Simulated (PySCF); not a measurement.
**Spin–spin coupling calculation, with input and output: C5H3F3O**

- system: C5H3F3O
- method: mPW1PW91/STO-3G indirect spin-spin coupling, non-relativistic, gas phase (PySCF 2.14.0)

The run did not end well. The geometry comes from this level: GFN2-xTB.

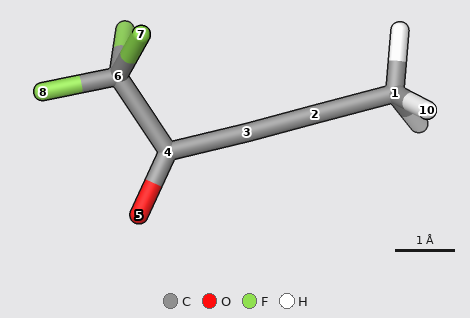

Figure 1. The input geometry (stick view, seen at a tilt; atoms are numbered from 1 in the order of the input). Bond lengths as drawn: C–C 1.21 to 1.56 Å, C–F 1.33 to 1.34 Å, C–H 1.09 Å and C–O 1.20 Å.

## Input
```
{"job": {"kind": "j", "xc": "mPW1PW91", "basis": "STO-3G", "scf": {"max_cycle": 8, "guess": "random"}}, "charge": 0, "multiplicity": 1}
C     -2.572491    -0.305606    -0.215923
C     -1.182557     0.001731    -0.374765
C     -0.012256     0.263632    -0.514086
C      1.366661     0.560053    -0.641130
O      1.932426     1.068312    -1.568124
C      2.143915     0.128797     0.646815
F      1.668455     0.763393     1.731091
F      3.446306     0.387288     0.569103
F      2.004459    -1.187062     0.877693
H     -3.138317     0.621297    -0.123574
H     -2.930833    -0.848250    -1.090133
H     -2.724571    -0.910140     0.677008
```

The first line tells a small driver script what to run in PySCF; the rest is the geometry in Å.

Run as:
```bash
OMP_NUM_THREADS=1 python <driver script> task.json out
```

## Log
```
start from random orthonormal orbitals
final grid: 118176 points
cycle   1  E = -536.4168184727  dE = -7.284e+01  |g| = 3.894e+00  |ddm| = 1.918e+01
cycle   2  E = -463.1294657144  dE =  7.329e+01  |g| = 4.762e+00  |ddm| = 2.460e+01
cycle   3  E = -540.4285281854  dE = -7.730e+01  |g| = 3.570e+00  |ddm| = 2.464e+01
cycle   4  E = -541.1582318572  dE = -7.297e-01  |g| = 4.573e+00  |ddm| = 6.848e+00
cycle   5  E = -553.0015394778  dE = -1.184e+01  |g| = 2.522e+00  |ddm| = 5.658e+00
cycle   6  E = -557.4159605499  dE = -4.414e+00  |g| = 1.781e+00  |ddm| = 6.065e+00
cycle   7  E = -558.6989398968  dE = -1.283e+00  |g| = 1.014e+00  |ddm| = 2.102e+00
cycle   8  E = -558.7854889884  dE = -8.655e-02  |g| = 9.017e-01  |ddm| = 1.346e+00
SCF not converged, last energy = -558.7854889884
```

## Outcome

| quantity | value |
| --- | --- |
| outcome | not converged |
| total energy | −558.785489 hartree |
| HOMO | −3.87 eV |
| LUMO | 0.12 eV |
| dipole moment | 15.67 D |
| hardware | 1 CPU thread, shared host |
| wall time | 1.5 s |
| peak memory | 0.37 GiB |

## What went wrong

Some settings of this run were drawn to be unusual or wrong. The run did not converge. At least one of its steps failed, so the values that rest on that step are not results.
